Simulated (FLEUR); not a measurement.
**Collinear magnetic orders of 1 ML Ni on Pt(001), 3 substrate layers with FLEUR**

Does 1 ML Ni on Pt(001), 3 substrate layers prefer parallel or opposed moments?

Program: FLEUR MaX-R8.1. Level of theory: PBE; all-electron FLAPW film, Dirac cores, scalar-relativistic bands. Results are calculated unless marked as measured.

## Step 1: The structure

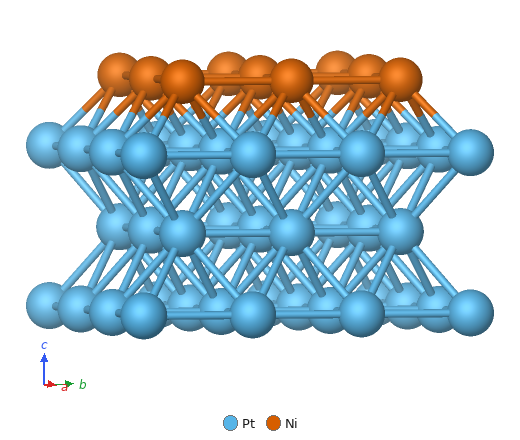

Start, viewed from the side, with the c axis up; platinum blue, nickel orange. 3×3×1 cells are drawn. Some periodic images of atoms are drawn too.

The cell holds 4 atoms: 3 Pt and 1 Ni. Its edges and angles: a = 2.773 Å, b = 2.773 Å, c = 19.816 Å, α = 90.0°, β = 90.0°, γ = 90.0°. Vacuum lies along c.

As a file:

```xyz
4
Lattice="2.7731 0.0000 0.0000 0.0000 2.7731 0.0000 0.0000 0.0000 19.8163" Properties=species:S:1:pos:R:3
Pt    0.0000    0.0000    7.0000
Pt    1.3866    1.3866    8.9609
Pt    0.0000    0.0000   10.9218
Ni    1.3866    1.3866   12.6768
```

It is built of layers of Pt (space group 225) and Ni (space group 225).

## Step 2: Start 1: ferro +

The parallel start comes first: it shows whether parallel moments hold.

inpgen writes inp.xml from crystal.txt; cutoffs, mixing, functional, smearing and local orbitals are then set in the file. The k list default-1 (kpts.xml, not shown) is a Γ-centred 12×12×1 mesh; where the ranks do not divide the number of points, some are split in two of half the weight.

File inp.xml:

```
<?xml version="1.0" encoding="UTF-8" standalone="no"?>
<fleurInput fleurInputVersion="0.39">
   <comment>
      NiPt3
   </comment>
   <calculationSetup>
      <cutoffs Kmax="3.6" Gmax="10.8" GmaxXC="10.8" numbands="0"/>
      <scfLoop itmax="140" minDistance="0.00002" maxIterBroyd="15" imix="Anderson" alpha="0.03" precondParam="0.0" spinf="2.0" sdNocoIR="T"/>
      <coreElectrons ctail="T" frcor="F" kcrel="0" coretail_lmax="0"/>
      <xcFunctional name="pbe" relativisticCorrections="F"/>
      <magnetism jspins="2"/>
      <soc l_soc="F" theta="0.0" phi="0.0" spav="F"/>
      <expertModes spex="0" secvar="F"/>
      <geometryOptimization l_f="F" forcealpha="1.0" forcemix="BFGS" epsdisp="0.00001" epsforce="0.00001"/>
      <ldaU l_linMix="F" mixParam="0.05" spinf="1.0"/>
   </calculationSetup>
   <cell>
      <bzIntegration valenceElectrons="66.0" mode="hist" fermiSmearingEnergy="0.00183747">
         <kPointListSelection listName="default-1"/>
         <xi:include xmlns:xi="http://www.w3.org/2001/XInclude" href="kpts.xml"> </xi:include>
      </bzIntegration>
      <xi:include xmlns:xi="http://www.w3.org/2001/XInclude" href="sym.xml"> </xi:include>
      <filmLattice scale="1.0" dVac="16.25" dTilda="18.75">
         <bravaisMatrixFilm>
            <row-1>    5.2404580976381219     0.0000000000000000</row-1>
            <row-2>    0.0000000000000000     5.2404580976381219</row-2>
         </bravaisMatrixFilm>
         <vacuumEnergyParameters vacuum="1" spinUp="-.25" spinDown="-.25"/>
         <vacuumEnergyParameters vacuum="2" spinUp="-.25" spinDown="-.25"/>
      </filmLattice>
   </cell>
   <atomSpecies>
      <species name="Platinum (Pt)" element="Pt" atomicNumber="78">
         <mtSphere radius="2.36" gridPoints="781" logIncrement="0.017"/>
         <atomicCutoffs lmax="8" lnonsphr="6"/>
         <electronConfig flipSpins="F">
            <coreConfig>(1s1/2) (2s1/2) (2p1/2) (2p3/2) (3s1/2) (3p1/2) (3p3/2) (4s1/2) (3d3/2) (3d5/2) (4p1/2) (4p3/2) (5s1/2) (4d3/2) (4d5/2) (4f5/2) (4f7/2)</coreConfig>
            <valenceConfig>(5p1/2) (5p3/2) (6s1/2) (5d3/2) (5d5/2)</valenceConfig>
            <stateOccupation state="(6s1/2)" spinUp="0.500000" spinDown="0.500000"/>
            <stateOccupation state="(5d3/2)" spinUp="1.800000" spinDown="1.800000"/>
            <stateOccupation state="(5d5/2)" spinUp="2.700000" spinDown="2.700000"/>
         </electronConfig>
         <energyParameters s="6" p="6" d="5" f="5"/>
         <lo type="SCLO" l="1" n="5" eDeriv="0"/>
      </species>
      <species name="Nickel (Ni1.000" element="Ni" atomicNumber="28">
         <mtSphere radius="2.36" gridPoints="781" logIncrement="0.016"/>
         <atomicCutoffs lmax="8" lnonsphr="6"/>
         <electronConfig flipSpins="F">
            <coreConfig>(1s1/2) (2s1/2) (2p1/2) (2p3/2)</coreConfig>
            <valenceConfig>(3s1/2) (3p1/2) (3p3/2) (4s1/2) (3d3/2) (3d5/2)</valenceConfig>
            <stateOccupation state="(3d3/2)" spinUp="1.6" spinDown="1.6"/>
            <stateOccupation state="(3d5/2)" spinUp="2.9" spinDown="1.9"/>
         </electronConfig>
         <energyParameters s="4" p="4" d="3" f="4"/>
         <lo type="SCLO" l="0" n="3" eDeriv="0"/>
         <lo type="SCLO" l="1" n="3" eDeriv="0"/>
      </species>
   </atomSpecies>
   <atomGroups>
      <atomGroup species="Platinum (Pt)">
         <filmPos label="                   1">.0000000000 .0000000000 -5.3637871323</filmPos>
         <force calculate="T" relaxXYZ="TTT"/>
      </atomGroup>
      <atomGroup species="Platinum (Pt)">
         <filmPos label="                   2">1.000/2.000 1.000/2.000 -1.6582239731</filmPos>
         <force calculate="T" relaxXYZ="TTT"/>
      </atomGroup>
      <atomGroup species="Platinum (Pt)">
         <filmPos label="                   3">.0000000000 .0000000000 2.0473391861</filmPos>
         <force calculate="T" relaxXYZ="TTT"/>
      </atomGroup>
      <atomGroup species="Nickel (Ni1.000">
         <filmPos label="                   4">1.000/2.000 1.000/2.000 5.3637871323</filmPos>
         <force calculate="T" relaxXYZ="TTT"/>
      </atomGroup>
   </atomGroups>
   <output dos="F" band="F" slice="F">
      <bandDOS minEnergy="-.5*Htr" maxEnergy="0.5*Htr" sigma="0.015" storeEVData="T"/>
      <plotting iplot="0" polar="F">
         <plot TwoD="T" vec1="  1.0  0.0  0.0" vec2="  0.0  1.0  0.0" vec3="  0.0  0.0  1.0" zero="  0.0  0.0 -0.5" file="plot"/>
      </plotting>
      <moessbauerParams electricFieldGradient="F" isomerShift="F" coreHyperfine="F" valenceHyperfine="F"/>
   </output>
</fleurInput>
```

File crystal.txt:

```
NiPt3
&input film=T cartesian=F /
2.77313100000  0.00000000000  0.00000000000
0.00000000000  2.77313100000  0.00000000000
0.00000000000  0.00000000000  1.00000000000
1.8897261246
1.0 1.0 1.0

4
78 0.00000000000  0.00000000000  -5.36378713226
78 0.50000000000  0.50000000000  -1.65822397309
78 0.00000000000  0.00000000000  2.04733918609
28 0.50000000000  0.50000000000  5.36378713226 : 1.000

&kpt div1=12 div2=12 div3=1 gamma=T /
```

The run is started by

```bash
$ OMP_NUM_THREADS=1 inpgen -f crystal.txt > inpgen.log  # inp.xml is then edited as shown
$ OMP_NUM_THREADS=1 mpirun -n 4 fleur_MPI > fleur.log
```

The log of the run:

```text
Welcome to FLEUR        (www.flapw.de)
      MaX-Release 8.1          (www.max-centre.eu)

 ========== k-point set info ==========
 Selected k-point list: default-1
 k-point list type: mesh
 12 x 12 x 1
 Number of k points: 28

 ------------Calculation Setup---------------------------
 Number of MPI-tasks      :            4
 Number of PE/node        :            4
 Number of OMP-threads    :            1
 k-points in parallel     :            4
 pe's per k-point         :            1
 No of k-point loops      :            7
 Eigenvalue solver        :       lapack
 Number of basis functions:          448
 Approximate size of matrices (H+S) per k-point:         0.006 GB
 --------------------------------------------------------
 Iteration:     1   Distance:      34.24874486 me/bohr^3
 Iteration:     2   Distance:      19.63727753 me/bohr^3
 Iteration:     3   Distance:      29.02443216 me/bohr^3
 Iteration:     4   Distance:      16.18813870 me/bohr^3
 Iteration:     5   Distance:      13.49011514 me/bohr^3
 Iteration:     6   Distance:      11.32615920 me/bohr^3
 Iteration:     7   Distance:       9.84075916 me/bohr^3
 Iteration:     8   Distance:       5.24024951 me/bohr^3
 Iteration:     9   Distance:       5.96123960 me/bohr^3
 Iteration:    10   Distance:       6.60511631 me/bohr^3
[... 42 iterations left out ...]
 Iteration:    53   Distance:       0.00070174 me/bohr^3
 Iteration:    54   Distance:       0.00059100 me/bohr^3
 Iteration:    55   Distance:       0.00015139 me/bohr^3
 Iteration:    56   Distance:       0.00018206 me/bohr^3
 Iteration:    57   Distance:       0.00022448 me/bohr^3
 Iteration:    58   Distance:       0.00064646 me/bohr^3
 Iteration:    59   Distance:       0.00011527 me/bohr^3
 Iteration:    60   Distance:       0.00012820 me/bohr^3
 Iteration:    61   Distance:       0.00004800 me/bohr^3
 Iteration:    62   Distance:       0.00001870 me/bohr^3

 ********************************************************************
 Run finished successfully
 Stop message:
   all done
 ********************************************************************

--- out.xml (last complete iteration) ---
<iteration numberForCurrentRun="   62" overallNumber="   62">
         [... left out ...]
         <bandgap value="0.0023288483" units="eV"/>
         <sumValenceSingleParticleEnergies value="-71.6653301221" units="Htr"/>
         <FermiEnergy value="-0.1702403585" units="Htr"/>
         <valenceDensity>
            <mtCharges spin="1">
               <mtCharge atomType="1" total="6.9923376" s="0.1982761" p="3.0793155" d="3.6982565" f="0.0130394"/>
               <mtCharge atomType="2" total="7.0772082" s="0.1986109" p="3.1258149" d="3.7255492" f="0.0219490"/>
               <mtCharge atomType="3" total="7.1442426" s="0.2079530" p="3.1259545" d="3.7864869" f="0.0191467"/>
               <mtCharge atomType="4" total="8.9163484" s="1.1928288" p="3.1270706" d="4.5834454" f="0.0096346"/>
            </mtCharges>
            <mtCharges spin="2">
               <mtCharge atomType="1" total="6.9295841" s="0.1997689" p="3.0810442" d="3.6325628" f="0.0128206"/>
               <mtCharge atomType="2" total="6.9170468" s="0.2002294" p="3.1286644" d="3.5610778" f="0.0219291"/>
               <mtCharge atomType="3" total="6.8496576" s="0.2101854" p="3.1323898" d="3.4826190" f="0.0198583"/>
               <mtCharge atomType="4" total="8.0754447" s="1.1938817" p="3.1335150" d="3.7352711" f="0.0095094"/>
            </mtCharges>
            <spinDependentCharge spin="1" total="33.6509939" interstitial="3.4166532" mtSpheres="30.1301368" vacuum1="0.0385839" vacuum2="0.0656200"/>
            <spinDependentCharge spin="2" total="32.3490065" interstitial="3.4669934" mtSpheres="28.7717332" vacuum1="0.0452155" vacuum2="0.0650644"/>
            <totalCharge value="66.0000003569"/>
         </valenceDensity>
         [... left out ...]
         <allElectronCharges>
            <spinDependentCharge spin="1" total="131.6509939" interstitial="3.4198902" mtSpheres="128.1268956" vacuum1="0.0385839" vacuum2="0.0656242"/>
            <spinDependentCharge spin="2" total="130.3490065" interstitial="3.4702281" mtSpheres="126.7684943" vacuum1="0.0452155" vacuum2="0.0650685"/>
            <totalCharge value="262.0000003171"/>
         </allElectronCharges>
         <magneticMomentsInMTSpheres units="muBohr">
            <globalMagMoment atomType="1" vec="0.00000   0.00000   0.06275"/>
            <localMagMoment atomType="1" vec="0.00000   0.00000   0.06275"/>
            <globalMagMoment atomType="2" vec="0.00000   0.00000   0.16016"/>
            <localMagMoment atomType="2" vec="0.00000   0.00000   0.16016"/>
            <globalMagMoment atomType="3" vec="0.00000   0.00000   0.29458"/>
            <localMagMoment atomType="3" vec="0.00000   0.00000   0.29458"/>
            <globalMagMoment atomType="4" vec="0.00000   0.00000   0.84090"/>
            <localMagMoment atomType="4" vec="0.00000   0.00000   0.84090"/>
         </magneticMomentsInMTSpheres>
         <moessbauerParams unitsHFF="kG" unitsIS="e/bohr^3" unitsEFG="Htr/bohr^2">
         </moessbauerParams>
         <totalEnergy value="   -56860.9406499263" units="Htr">
            <sumOfEigenvalues value="   -35005.5756021448">
               <coreElectrons value="-34933.9102720227"/>
               <valenceElectrons value="-71.6653301221"/>
            </sumOfEigenvalues>
            <densityCoulombPotentialIntegral value="-98397.3344387396"/>
            <densityEffectivePotentialIntegral value="-99882.6744041206"/>
            <chargeDenXCDenIntegral value="-1135.4654006447"/>
            <FockExchangeEnergyValence value="0.0000000000"/>
            <FockExchangeEnergyCore value="0.0000000000"/>
            <atomTypeDependentContributions atomType="1">
               <electronNucleiInteractionDifferentMTs value="23166.1867863830"/>
               <MadelungTerm value="-26.3924139647"/>
            </atomTypeDependentContributions>
            <atomTypeDependentContributions atomType="2">
               <electronNucleiInteractionDifferentMTs value="23167.3956786975"/>
               <MadelungTerm value="-24.2007644817"/>
            </atomTypeDependentContributions>
            <atomTypeDependentContributions atomType="3">
               <electronNucleiInteractionDifferentMTs value="23167.2620470274"/>
               <MadelungTerm value="-24.2677943579"/>
            </atomTypeDependentContributions>
            <atomTypeDependentContributions atomType="4">
               <electronNucleiInteractionDifferentMTs value="1824.2270361028"/>
               <MadelungTerm value="-3.9743108727"/>
            </atomTypeDependentContributions>
            <tkbTimesEntropy value="0.0021901765"/>
            <freeEnergy value="-56860.9428401029"/>
            <extrapolationTo0K value="-56860.9417450146"/>
         </totalEnergy>
         <densityConvergence units="me/bohr^3">
            <chargeDensity spin="1" distance="0.0000134779"/>
            <chargeDensity spin="2" distance="0.0000105733"/>
            <overallChargeDensity distance="0.0000186964"/>
            <spinDensity distance="0.0000154057"/>
         </densityConvergence>
      </iteration>
```

Wall time 3 min (4 MPI ranks of Arm Neoverse V1, shared host); peak memory 0.36 GiB; 12 min of CPU time.

Spin moment in the muffin-tin sphere by atom:

```
atom  spin moment in the muffin-tin sphere (μB)
 Pt1                                      0.063
 Pt2                                      0.160
 Pt3                                      0.295
 Ni4                                      0.841
```

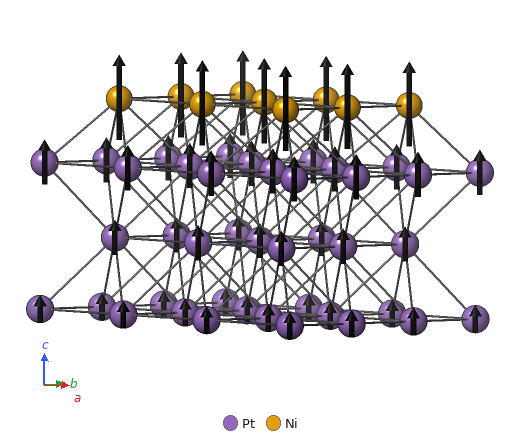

Spin moment in the muffin-tin sphere as arrows, the longest 0.841 μB. Up and down stand for the sign. Arrows give size and sign along the axis of quantisation, drawn up and down the page. Each arrow also spans its atom, so small moments look longer than they are. 3×3×1 cells are drawn. Some periodic images of atoms are drawn too.

This step gave:

```
free energy                                                       : -1547265.0779 eV
program's band gap on this mesh (in a metal only a level spacing) : 0.002329 eV
magnetization                                                     : 1.302 μB
final state                                                       : ferromagnetic
```

After 62 cycles the largest moment stands at 0.841 μB.

[end of part 1 of 3]

[Logs and program files are shortened in this print: banners, set-up blocks, solver, clock and traceback lines can be left out without a mark of their own.]

[Logs are printed without paths, hosts, clocks, repeated set-up lines and the standing remarks that a program may print on its own settings, such as how far it seeks lower states.]

[Hosts, paths, dates, database ids (printed as entryN), source tags and the programs' standing remarks are cut or masked in the printed files.]

[Where a cell is said to come from a database of computed structures, the database is the Materials Project.]
